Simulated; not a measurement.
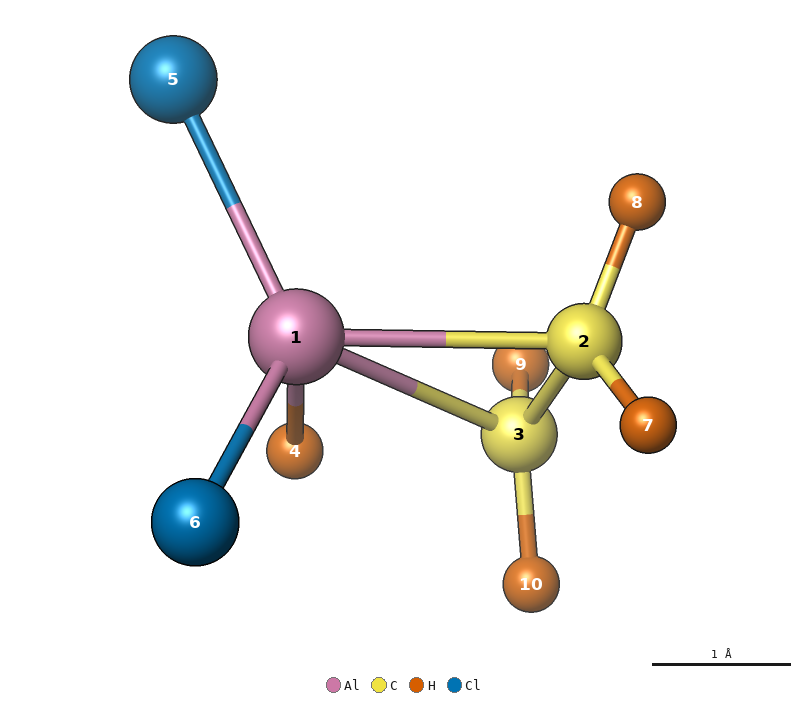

The picture comes from a calculation with the program.

Orthographic view. Atoms fade into the background with distance from the viewer. Geometry: start.

Give the geometry as a Z-matrix, atoms in numerical order, with these reference atoms: 2 to 1; 3 to 2, 1; 4 to 1, 2, 3; 5 to 1, 4, 3; 6 to 1, 4, 3; 7 to 2, 3, 4; 8 to 2, 7, 3; 9 to 3, 2, 8; 10 to 3, 9, 4.

```
Al 
C    1   2.108
C    2   1.435   1    77.1
H    1   1.705   2    84.1   3     0.0
Cl   1   2.105   4   106.5   3   114.0
Cl   1   2.106   4   106.4   3  -113.9
H    2   1.094   3   117.4   4   106.7
H    2   1.094   7   116.6   3  -147.0
H    3   1.096   2   120.1   8    -1.8
H    3   1.096   9   113.6   4    90.4
```

Timing: the PBE0-D4/def2-SVP run behind this (10 atoms in its input) needed 2.7 min (wall time) on 4 threads of Intel Xeon at 2.5 GHz. The host was shared, so the time is rough. The program was a development build.
